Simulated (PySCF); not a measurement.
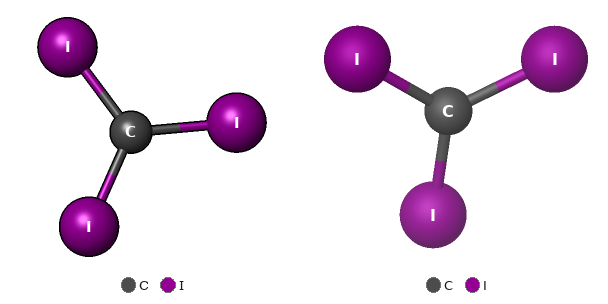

Both panels show the same species.

State: charge +1, singlet. Computed geometry: B3LYP/def2-SVP with core potentials optimisation.

Give the formula.

CI3(+), 4 atoms: 1 carbon and 3 iodine.

Count the bonded pairs by element.

3 C–I.

Name functional groups in it.

Among them: C–I bond.

Give a SMILES string for it.

I[C+](I)I

Give the symmetry (Schoenflies symbol).

D3h.

The parts below concern this one geometry. Atoms keep their numbers from picture to picture.

### Geometry

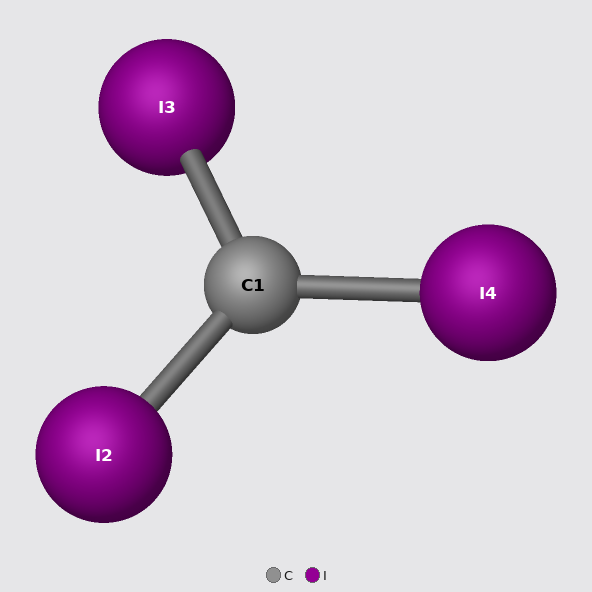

Describe the coordination of atom 1.

C1 has 3 neighbours (I2 at 2.05, I3 at 2.05, I4 at 2.05 Å); the arrangement is trigonal planar.

### Electronic properties

Level of theory: RKS-based B3LYP, C def2-SVP, I def2-SVP with ECP28; scalar-relativistic core potentials; density fitting (PySCF 2.14.0).

Give the LUMO energy (Kohn–Sham orbital) at this level.

−9.20 eV.

What is the HOMO energy (Kohn–Sham orbital)?

−12.10 eV.

What is the harmonic zero-point energy?

13.7 kJ/mol.

Give the ideal-gas entropy at 298 K (rigid rotor, harmonic) at this level.

344.3 J/(mol K).

### Charges

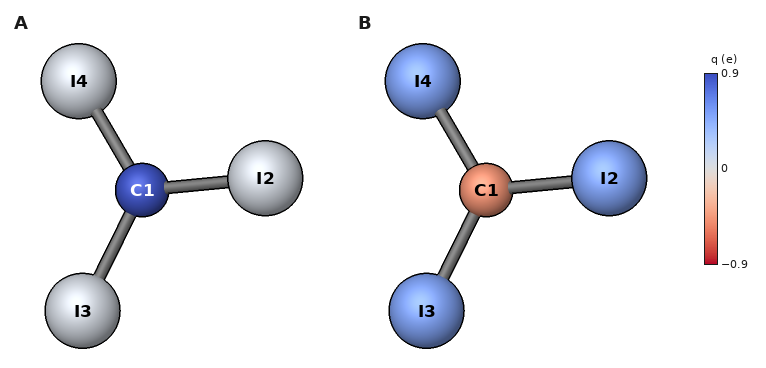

Atomic charges of one calculation by 2 schemes, on one colour scale. Computed with B3LYP/def2-SVP, core potentials on I (PySCF 2.14.0).

The schemes are Mulliken, atomic polar tensor. Which panel shows which?

A atomic polar tensor, B Mulliken.

List the charges (e), one line for each set of equivalent atoms.

| atom | atomic polar tensor | Mulliken |
| --- | --- | --- |
| C1 | 0.86 | −0.47 |
| I2, I3, I4 | 0.05 | 0.49 |

### Vibrations

Harmonic vibrations computed with RKS-based B3LYP, C def2-SVP, I def2-SVP with ECP28; scalar-relativistic core potentials; density fitting (PySCF 2.14.0) at a stationary point of the same level.

How many vibrational modes are there, and where do they lie?

6 modes: 122, 122, 215, 358, 736, 736 cm⁻¹.

### Thermal motion

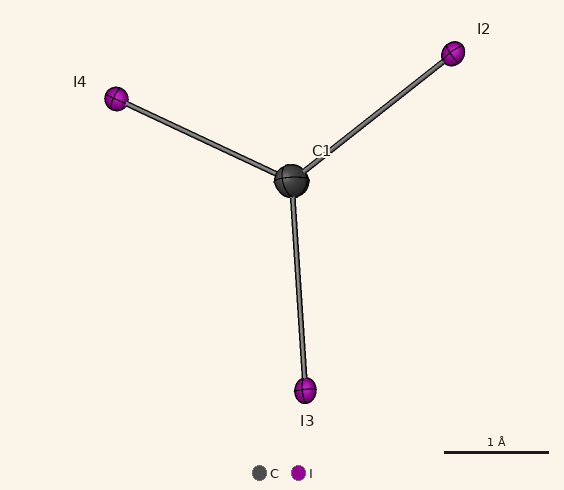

Displacement ellipsoids at the 50 % level, enlarged 2 times, from the internal vibrations of the free molecule (harmonic, no overall translation or rotation; no half-axis is drawn under 0.075 Å). Vibrations computed with RKS-based B3LYP, C def2-SVP, I def2-SVP with ECP28; scalar-relativistic core potentials; density fitting (PySCF 2.14.0). Temperature: 298 K.

List U_eq and the three principal root-mean-square amplitudes for each kind of atom.

| atom | U_eq (Å²) | rms amplitudes (Å) |
| --- | --- | --- |
| C1 | 0.0036 | 0.051, 0.051, 0.074 |
| I2, I3, I4 | 0.00098 | 0.002, 0.036, 0.040 |

Mulliken values depend strongly on the basis set and can even reverse the polarity of a bond.

Timing: the PySCF run behind this (4 atoms in its input) took 15 s (wall time) on 4 threads (processor not recorded).
